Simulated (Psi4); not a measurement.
# NH2 (SMILES [NH2]): UPBE0/def2-TZVPPD

What is the vertical ionisation energy of NH2 at UPBE0/def2-TZVPPD? 

Program for the calculation: Psi4 1.11.

### Step 1. Starting point

NH2: 3 atoms, total charge 0, spin state doublet. SMILES: `[NH2]`. The shape is that of a PBE0-D4/def2-TZVP optimisation.

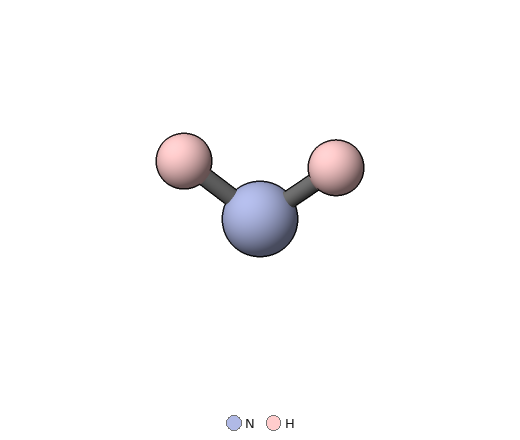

Viewed from a chosen angle; nitrogen light blue, hydrogen pink.

### Step 2. A single-point energy at UPBE0/def2-TZVPPD

h2n.inp reads:

```
memory 2.2 GB

molecule {
  0 2
  N
  H 1 r2
  H 1 r3 2 a3

  r2 = 1.026897
  r3 = 1.026892
  a3 = 103.0934
  symmetry c1
}

set {
  basis                def2-TZVPPD
  reference            uks
  puream               true
  e_convergence        1e-09
  d_convergence        1e-08
  scf_type             pk
  dft_radial_points    99
  dft_spherical_points 590
  maxiter              100
}

energy_value, wavefunction = energy("pbe0", return_wfn=True)
oeprop(wavefunction, "MAYER_INDICES", "DIPOLE", "WIBERG_LOWDIN_INDICES")
```

Command:

```console
$ psi4 h2n.inp h2n.out -n 1
```

h2n.out, shortened:

```text
[...]
  Running in c1 symmetry.
[...]
  Nuclear repulsion =    7.543469834310265
[...]
  Multiplicity = 2
[...]
  Nalpha       = 5
  Nbeta        = 4
[...]
    Number of basis functions: 71
[...]
   @UKS iter   1:   -55.74108652845807   -3.92068e-01   6.61616e-03 ADIIS/DIIS
[...]
   @UKS iter  10:   -55.83776971142537   -1.47793e-12   1.85894e-09 DIIS
[...]
   @S^2 Observed:                7.537980507E-01
[...]
    Orbital Energies [Eh]
    ---------------------
    Alpha Occupied:
       1A    -14.415956     2A     -0.883592     3A     -0.489176
       4A     -0.347245     5A     -0.339779
    Alpha Virtual:
       6A      0.014903     7A      0.091281     8A      0.130251
       9A      0.135270    10A      0.164479    11A      0.182777
      12A      0.192018    13A      0.249446    14A      0.294534
      15A      0.302181    16A      0.310512    17A      0.363599
      18A      0.443869    19A      0.445229    20A      0.561883
      21A      0.572402    22A      0.586543    23A      0.626992
      24A      0.702145    25A      0.791605    26A      0.888562
[...]
  @UKS Final Energy:   -55.83776971142537
   => Energetics <=
    Nuclear Repulsion Energy =              7.5434698343102653
    One-Electron Energy =                 -90.1925176960696291
    Two-Electron Energy =                  32.5203890258108572
    DFT Exchange-Correlation Energy =      -5.7091108754768696
    Empirical Dispersion Energy =           0.0000000000000000
    VV10 Nonlocal Energy =                  0.0000000000000000
    Total Energy =                        -55.8377697114253664
[...]
 Multipole Moments:
 ------------------------------------------------------------------------------------
     Multipole            Electronic (a.u.)      Nuclear  (a.u.)        Total (a.u.)
 ------------------------------------------------------------------------------------
 L = 1.  Multiply by 2.5417464519 to convert [e a0] to [Debye]
 Dipole X            :          0.2733716           -0.8198494           -0.5464778
 Dipole Y            :          0.2170903           -0.6510514           -0.4339611
 Dipole Z            :          0.0000000            0.0000000            0.0000000
 Magnitude           :                                                    0.6978253
[...]
```

Wall time 21 s (1 thread of Intel Xeon at 2.50GHz (Skylake/Cascade Lake), shared host); peak memory 0.61 GiB.

### Step 3. The singlet cation at the same level

input.inp reads:

```
memory 2200 MB

molecule geom {
  1 1
  N      0.63700778    -0.37796412     0.31403469
  H      0.24708169     1.52296808     0.30127904
  H     -0.88408947    -1.14498506    -0.61529483
  units bohr
  symmetry c1
  no_reorient
  no_com
}

set globals {
  puream true
  e_convergence 1e-09
  d_convergence 1e-08
  scf_type pk
  dft_radial_points 99
  dft_spherical_points 590
}

energy_value, wavefunction = energy('pbe0/def2-TZVPPD', return_wfn=True)
oeprop(wavefunction, 'LOWDIN_CHARGES', 'MULLIKEN_CHARGES', 'WIBERG_LOWDIN_INDICES', title='PBE0')
print_variables()
```

Command:

```console
$ psi4 input.inp input.out -n 1
```

input.out, shortened:

```text
[...]
  Running in c1 symmetry.
[...]
  Nuclear repulsion =    7.543471866975350
[...]
  Multiplicity = 1
[...]
  Nalpha       = 4
  Nbeta        = 4
[...]
    Number of basis functions: 71
[...]
   @RKS iter   1:   -55.35971409593427   -1.06952e-02   1.56026e-03 ADIIS/DIIS
[...]
   @RKS iter   7:   -55.36564266650584   -1.86517e-11   3.51060e-09 DIIS
[...]
    Orbital Energies [Eh]
    ---------------------
    Doubly Occupied:
       1A    -14.933892     2A     -1.302546     3A     -0.911154
       4A     -0.766466
[...]
  @RKS Final Energy:   -55.36564266650584
   => Energetics <=
    Nuclear Repulsion Energy =              7.5434718669753504
    One-Electron Energy =                 -86.1025579395255818
    Two-Electron Energy =                  28.6254332347669376
    DFT Exchange-Correlation Energy =      -5.4319898287225525
    Empirical Dispersion Energy =           0.0000000000000000
    VV10 Nonlocal Energy =                  0.0000000000000000
    Total Energy =                        -55.3656426665058419
[...]
 Multipole Moments:
 ------------------------------------------------------------------------------------
     Multipole            Electronic (a.u.)      Nuclear  (a.u.)        Total (a.u.)
 ------------------------------------------------------------------------------------
 L = 1.  Multiply by 2.5417464519 to convert [e a0] to [Debye]
 Dipole X            :         -4.0045488            3.8220467           -0.1825021
 Dipole Y            :          2.3760599           -2.2677658            0.1082941
 Dipole Z            :         -1.9741896            1.8842270           -0.0899626
 Magnitude           :                                                    0.2304949
[...]
  Mulliken Charges: (a.u.)
   Center  Symbol    Alpha    Beta     Spin     Total
       1     N     3.30400  3.30400  0.00000  0.39199
       2     H     0.34800  0.34800  0.00000  0.30400
       3     H     0.34800  0.34800  0.00000  0.30400
   Total alpha =  4.00000, Total beta =  4.00000, Total charge =  1.00000
  Lowdin Charges: (a.u.)
   Center  Symbol    Alpha    Beta     Spin     Total
       1     N     2.99025  2.99025  0.00000  1.01950
       2     H     0.50487  0.50487  0.00000 -0.00975
       3     H     0.50488  0.50488  0.00000 -0.00975
[...]
```

Run time: 12 s. Hardware: 1 thread of Intel Xeon at 2.50GHz (Skylake/Cascade Lake), shared host; peak memory 0.61 GiB.

### Step 4. Outcome

At UPBE0/def2-TZVPPD:

```
                                          quantity         value
                         doublet NH2: total energy  -55.83777 Eh
                        doublet NH2: dipole moment        1.77 D
   doublet NH2: HOMO energy (highest over α and β)      -8.76 eV
    doublet NH2: LUMO energy (lowest over α and β)      -2.78 eV
                                 doublet NH2: ⟨S²⟩         0.754
                      singlet cation: total energy  -55.36564 Eh
                       singlet cation: HOMO energy     -20.86 eV
                       singlet cation: LUMO energy     -16.36 eV
                     singlet cation: HOMO–LUMO gap       4.50 eV
vertical ionisation energy (to the singlet cation)     12.847 eV
```

**Reading.** The vertical ionisation energy comes to 12.85 eV (1240 kJ/mol). Only the singlet of the ionised species was computed; a triplet could lie lower.
